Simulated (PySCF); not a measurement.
## Electronic structure of C8H18O in real space

The calculation's input:

```
{"job": {"kind": "nmr", "xc": "PBE0", "basis": "pcSseg-1"}, "charge": 0, "multiplicity": 1}
C      3.104480    -0.368082    -0.880154
C      1.832731     0.138929    -0.218144
C      0.607791    -0.002612    -1.111062
C     -0.744008     0.284964    -0.434994
C     -1.872590     0.024680    -1.433342
C     -0.794360     1.725940     0.086616
C     -2.115282     2.129428     0.721641
O     -0.898119    -0.510313     0.737889
C     -1.013145    -1.889897     0.584488
H      3.025394    -1.437548    -1.134280
H      3.979736    -0.247270    -0.224042
H      3.314002     0.174598    -1.816189
H      1.968064     1.193797     0.070757
H      1.648618    -0.407229     0.721520
H      0.582749    -1.026977    -1.522687
H      0.699631     0.657079    -1.990865
H     -1.869151     0.795162    -2.218389
H     -1.760585    -0.950844    -1.929474
H     -2.852203     0.045851    -0.934967
H     -0.538637     2.405278    -0.743691
H      0.005609     1.827649     0.835435
H     -2.934037     2.183605    -0.011706
H     -2.399435     1.403209     1.496777
H     -2.034810     3.119433     1.194889
H     -1.932592    -2.189142     0.047811
H     -1.055666    -2.323654     1.593815
H     -0.150029    -2.341419     0.059585
```

Command:

```sh
OMP_NUM_THREADS=1 python probes_run.py task.json out
```

Geometry: PBE0-D3(BJ)/def2-SVP.

These are results of PBE0/pcSseg-1, SCF density, gas phase, non-relativistic in PySCF, not measurements.

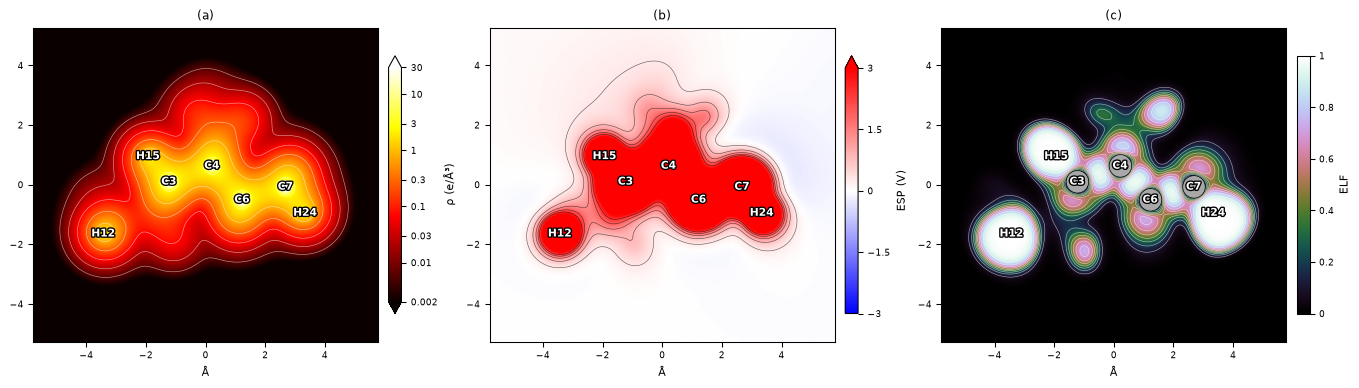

Figure 1. (a) electron density; (b) molecular electrostatic potential; (c) electron localisation function on the plane of atoms C6, C7 and H24. Grey discs cover the atomic cores in the ELF map.

### What does the map show?

- Atoms in the plane: C and H.
- C–C (1.52 Å): ρ is about 1.6 e/Å³ halfway; the ELF peaks at about 0.95 between the atoms (a shared electron pair).
- C–H (1.10 Å): ρ at the midpoint is about 1.9 e/Å³; the ELF climbs to about 1 towards the hydrogen, as it does in any bond to H; a covalent bond by its length.
- The potential has no marked negative region in this plane.

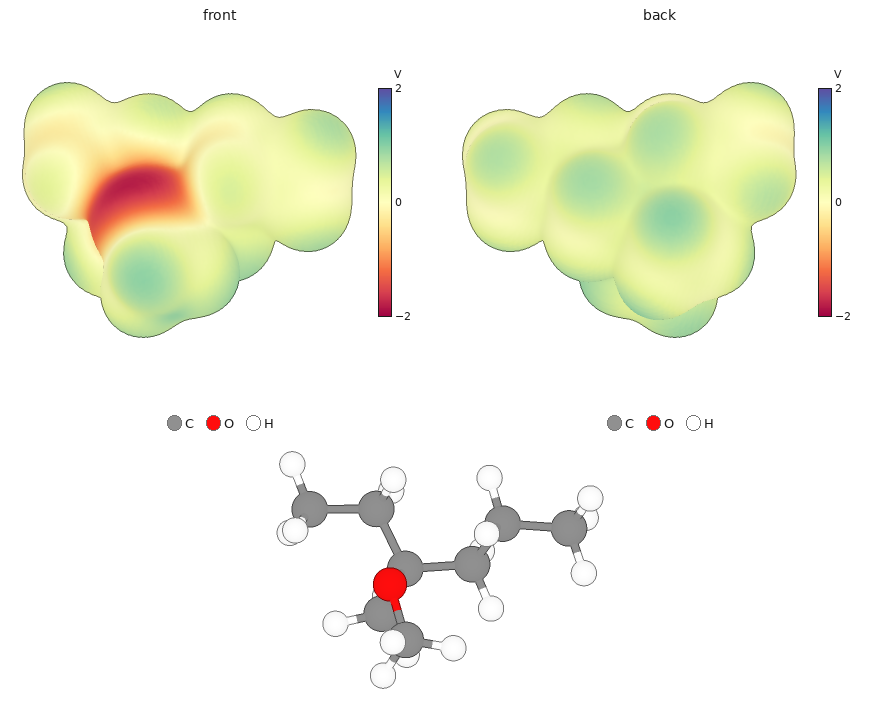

Figure 2. The molecular electrostatic potential painted on the density surface at 0.004 e/bohr³, seen from the front and from behind; red is negative and blue positive. The bare structure is drawn below in the same view.

### Where is the surface potential most negative and most positive?

The most negative region (about −1.8 V, or −42 kcal/mol for a unit charge) lies over O8, the most positive (about +0.9 V, or +21 kcal/mol for a unit charge) over H17, H18 and H26. O8 is a likely acceptor of a hydrogen bond.

Run time: the PBE0/pcSseg-1 NMR shielding run behind this (27 atoms in its input) needed 58 s of wall time on one thread of Intel Xeon 6975P-C, with a peak memory of 1.3 GiB. The host was shared with other jobs.
